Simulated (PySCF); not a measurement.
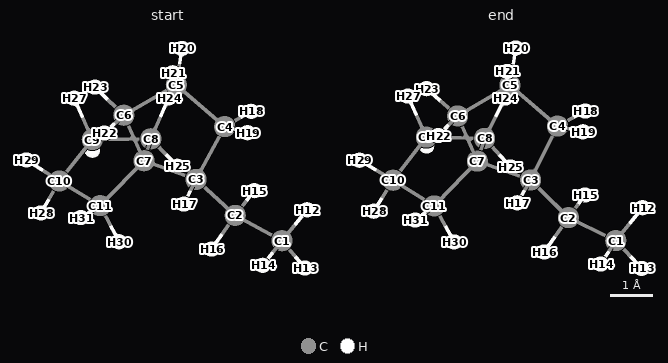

The structure of C₁₁H₂₀ before (left) and after (right) a relaxation, at one scale.

A ball-and-stick model, seen at a tilt.

The start comes from GFN2-xTB. Its atoms were then displaced at random by about 0.01 Å.

The calculation used PBE0-D3(BJ)/def2-SVP geometry optimisation, gas phase (PySCF 2.14.0, density-fitted response routines). 

Question: Summarise the run.

Answer: Over 7 geometry steps the energy falls by 27.8 kJ/mol. The atom that moves furthest after the best rigid fit is an H atom (0.14 Å). By element the largest moves are H 0.14 Å, C 0.07 Å. Some distances before and after: C–H 1.053 → 1.100 Å, C–C 1.510 → 1.541 Å, C–H 1.074 → 1.100 Å, C–C 1.568 → 1.543 Å. Among the angles between lasting bonds that change: H–C–H 111.9° → 107.4°, H–C–H 110.3° → 106.3°, C–C–H 107.6° → 111.2°.

Timing: the PBE0-D3(BJ)/def2-SVP geometry optimisation behind this (31 atoms in its input) took 2 min (wall time) on 2 threads of Intel Xeon 6975P-C, with a peak memory of 1.6 GiB. The host was shared with other jobs, which can slow a run.
